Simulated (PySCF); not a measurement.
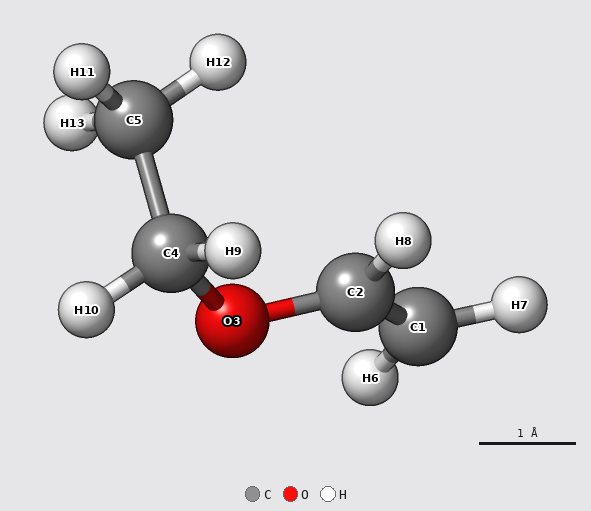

Figure 1. The structure as given in the input (ball-and-stick view, seen at a tilt; atoms are numbered from 1 in the order of the input). Bond lengths as drawn: C–C 1.33 to 1.51 Å, C–H 1.09 to 1.11 Å and C–O 1.35 to 1.41 Å.

**Two runs on C4H8O**

System: C4H8O.
Method of run 1: GIAO PBE0/pcSseg-1 NMR shielding, non-relativistic, IEF-PCM chloroform (PySCF 2.14.0).

The geometry comes from this level: PBE0-D3(BJ)/def2-SVP. Text and figures count atoms from 1; the logs count them from 0 in places.

### Input file, run 1
```
{"job": {"xc": "PBE0", "basis": "pcSseg-1", "solvent": "chloroform", "kind": "nmr", "pop": false}, "charge": 0, "multiplicity": 1}
C      2.423923     0.434582     0.094010
C      1.246295    -0.007749     0.538353
O      0.397089    -0.730248    -0.215438
C     -0.924686    -0.846070     0.263115
C     -1.747609     0.397819     0.002222
H      2.741376     0.254172    -0.935535
H      3.089854     0.971967     0.769054
H      0.917360     0.172797     1.573202
H     -0.912536    -1.086995     1.343844
H     -1.355750    -1.713751    -0.258282
H     -2.784780     0.253618     0.341303
H     -1.332909     1.268242     0.533669
H     -1.762016     0.632102    -1.072577
```

The first line tells a small driver script what to run in PySCF; the rest is the geometry in Å.

Command:
```bash
OMP_NUM_THREADS=1 python <driver script> task.json out
```

Hardware: 1 CPU thread, shared host.

### Output (run 1)
```
coarse grid: 10392 points
cycle   1  E = -232.0313716466  dE =  4.745e-01  |g| = 5.269e-01  |ddm| = 2.987e+00
cycle   2  E = -232.0049069274  dE =  2.646e-02  |g| = 6.615e-01  |ddm| = 7.964e-01
cycle   3  E = -232.0872108798  dE = -8.230e-02  |g| = 8.113e-02  |ddm| = 4.623e-01
cycle   4  E = -232.0882956641  dE = -1.085e-03  |g| = 2.897e-02  |ddm| = 6.088e-02
cycle   5  E = -232.0884638809  dE = -1.682e-04  |g| = 9.997e-03  |ddm| = 2.512e-02
cycle   6  E = -232.0884867098  dE = -2.283e-05  |g| = 2.800e-03  |ddm| = 8.840e-03
cycle   7  E = -232.0884885466  dE = -1.837e-06  |g| = 3.469e-04  |ddm| = 2.164e-03
final grid: 99016 points
cycle   8  E = -232.1294912537  dE = -1.969e-05  |g| = 1.013e-02  |ddm| = 1.994e-02
cycle   9  E = -232.1294717453  dE =  1.951e-05  |g| = 1.465e-02  |ddm| = 1.387e-02
cycle  10  E = -232.1295110375  dE = -3.929e-05  |g| = 1.552e-03  |ddm| = 8.617e-03
cycle  11  E = -232.1295115787  dE = -5.412e-07  |g| = 1.850e-04  |ddm| = 1.276e-03
cycle  12  E = -232.1295115839  dE = -5.178e-09  |g| = 1.120e-04  |ddm| = 2.010e-04
cycle  13  E = -232.1295115870  dE = -3.129e-09  |g| = 1.614e-05  |ddm| = 8.521e-05
cycle  14  E = -232.1295115871  dE = -5.542e-11  |g| = 5.633e-06  |ddm| = 1.418e-05
converged SCF energy = -232.1295115871

GIAO shielding tensors (ppm)
atom      isotropic    diamagn.    paramagn.     s11        s22        s33       span
  0 C       92.185     255.565    -163.380     -8.806    123.255    162.108    170.914
  1 C       23.539     255.711    -232.172    -80.658     59.712     91.564    172.223
  2 O      200.767     399.187    -198.420     97.897    224.531    279.871    181.974
  3 C      115.620     244.589    -128.969     86.700     93.115    167.045     80.345
  4 C      167.411     249.413     -82.002    151.622    166.824    183.786     32.164
  5 H       26.659      30.796      -4.136     23.968     25.055     30.956      6.988
  6 H       27.008      28.995      -1.987     24.834     25.816     30.373      5.539
  7 H       25.040      31.469      -6.428     23.052     23.944     28.124      5.072
  8 H       27.639      30.048      -2.410     23.337     27.789     31.790      8.453
  9 H       27.292      29.247      -1.955     22.764     27.102     32.011      9.247
 10 H       30.339      28.311       2.029     26.669     27.244     37.105     10.436
 11 H       29.994      30.833      -0.839     26.051     29.330     34.602      8.551
 12 H       30.014      30.138      -0.124     26.538     27.987     35.517      8.980
```

Run 2 used a changed input.

### The two runs side by side

```csv
quantity,run 1,run 2
outcome,converged,converged
total energy (hartree),−232.129512,−232.130180
HOMO (eV),−6.56,−6.58
LUMO (eV),0.78,0.76
dipole moment (D),2.33,2.40
shielding of C1 (ppm),92.2,92.5
shielding of C2 (ppm),23.5,23.2
shielding of O3 (ppm),200.8,200.8
shielding of C5 (ppm),167.4,167.5
shielding of H8 (ppm),25.0,25.0
shielding of H9 (ppm),27.6,27.6
shielding of H11 (ppm),30.3,30.3
SCF iterations,14,14
basis functions,125,125
wall time (shared host),8.2 s,8.7 s
```

What was changed in the input?

The change (lines with − go, lines with + come):
```diff
-"solvent": "chloroform"
+"solvent": "tetrahydrofuran"
```

The total energy of run 2 is 0.42 kcal/mol lower: the change of the electrostatic solvation energy at this fixed geometry, without cavity or dispersion terms. The dipole moment goes from 2.33 to 2.40 D. Of all shieldings, the largest change is that of C1, by +0.3 ppm. The number of SCF iterations is the same.

### Output (run 2)
```
coarse grid: 10392 points
cycle   1  E = -232.0325152986  dE =  4.734e-01  |g| = 5.253e-01  |ddm| = 2.987e+00
cycle   2  E = -232.0070000591  dE =  2.552e-02  |g| = 6.565e-01  |ddm| = 7.822e-01
cycle   3  E = -232.0879064981  dE = -8.091e-02  |g| = 8.040e-02  |ddm| = 4.529e-01
cycle   4  E = -232.0889727363  dE = -1.066e-03  |g| = 2.866e-02  |ddm| = 6.009e-02
cycle   5  E = -232.0891377657  dE = -1.650e-04  |g| = 9.736e-03  |ddm| = 2.458e-02
cycle   6  E = -232.0891592816  dE = -2.152e-05  |g| = 2.775e-03  |ddm| = 8.568e-03
cycle   7  E = -232.0891610856  dE = -1.804e-06  |g| = 3.414e-04  |ddm| = 2.131e-03
final grid: 99016 points
cycle   8  E = -232.1301600469  dE = -1.972e-05  |g| = 1.013e-02  |ddm| = 1.995e-02
cycle   9  E = -232.1301406599  dE =  1.939e-05  |g| = 1.463e-02  |ddm| = 1.382e-02
cycle  10  E = -232.1301798336  dE = -3.917e-05  |g| = 1.535e-03  |ddm| = 8.562e-03
cycle  11  E = -232.1301803615  dE = -5.278e-07  |g| = 1.798e-04  |ddm| = 1.249e-03
cycle  12  E = -232.1301803663  dE = -4.814e-09  |g| = 1.101e-04  |ddm| = 1.944e-04
cycle  13  E = -232.1301803693  dE = -3.017e-09  |g| = 1.595e-05  |ddm| = 8.355e-05
cycle  14  E = -232.1301803693  dE = -5.315e-11  |g| = 5.585e-06  |ddm| = 1.390e-05
converged SCF energy = -232.1301803693

GIAO shielding tensors (ppm)
atom      isotropic    diamagn.    paramagn.     s11        s22        s33       span
  0 C       92.526     255.639    -163.114     -8.341    123.697    162.222    170.563
  1 C       23.206     255.701    -232.495    -81.169     58.984     91.802    172.971
  2 O      200.834     399.317    -198.483     97.575    224.674    280.254    182.680
  3 C      115.616     244.622    -129.006     86.548     93.107    167.192     80.644
  4 C      167.458     249.460     -82.002    151.648    166.845    183.880     32.232
  5 H       26.671      30.808      -4.137     23.974     25.071     30.968      6.994
  6 H       26.992      28.985      -1.993     24.833     25.782     30.361      5.528
  7 H       24.991      31.423      -6.431     22.999     23.903     28.072      5.073
  8 H       27.598      30.012      -2.414     23.297     27.739     31.759      8.462
  9 H       27.282      29.237      -1.955     22.750     27.090     32.007      9.257
 10 H       30.310      28.285       2.025     26.632     27.204     37.093     10.462
 11 H       29.988      30.833      -0.845     26.045     29.316     34.603      8.559
 12 H       30.028      30.157      -0.129     26.553     28.003     35.528      8.974
```

Hardware used for the timed runs behind this: one thread of Arm Neoverse V1. The machines were shared with other jobs.
